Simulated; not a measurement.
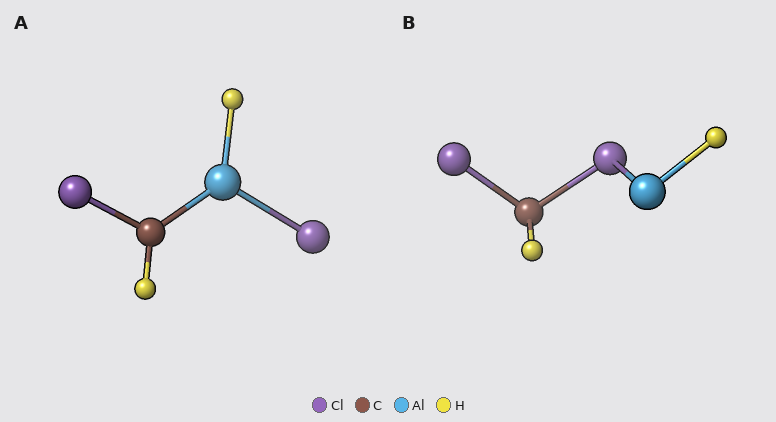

2 stationary structures of one formula. The species has charge −1 and is a spin singlet. Geometries: PBE0-D4/def2-TZVPD. Electronic energies: PBE0-D4/def2-TZVPD, without zero-point energy. No frequency run is at hand to confirm each as a minimum.

### Rank them by energy, lowest first.

A is lowest (Cs); B lies 3.333 eV above it (C1).

Give E(B) − E(A) in eV at these levels too: B3LYP-D4/def2-TZVPPD; PBE-D4/def2-TZVPPD; r2SCAN-D4/def2-TZVPPD; PBE0-D4/def2-TZVPD; PBE0-D4/def2-TZVPPD; RHF-CCSD(T) (frozen core)/def2-TZVPPD; ωB97M-V/def2-TZVPPD.

```csv
level,E(B) − E(A) (eV)
B3LYP-D4/def2-TZVPPD,+3.291
PBE-D4/def2-TZVPPD,+3.162
r2SCAN-D4/def2-TZVPPD,+3.462
PBE0-D4/def2-TZVPD,+3.333
PBE0-D4/def2-TZVPPD,+3.336
RHF-CCSD(T) (frozen core)/def2-TZVPPD,+3.387
ωB97M-V/def2-TZVPPD,+3.339
```

Time and hardware: 14 timed runs behind this (inputs of 6 atoms) took 3.2 to 95 s of wall time each (median 6.5 s), on 2 threads of Arm Neoverse V1. The hosts were shared with other jobs. The program was a development build.
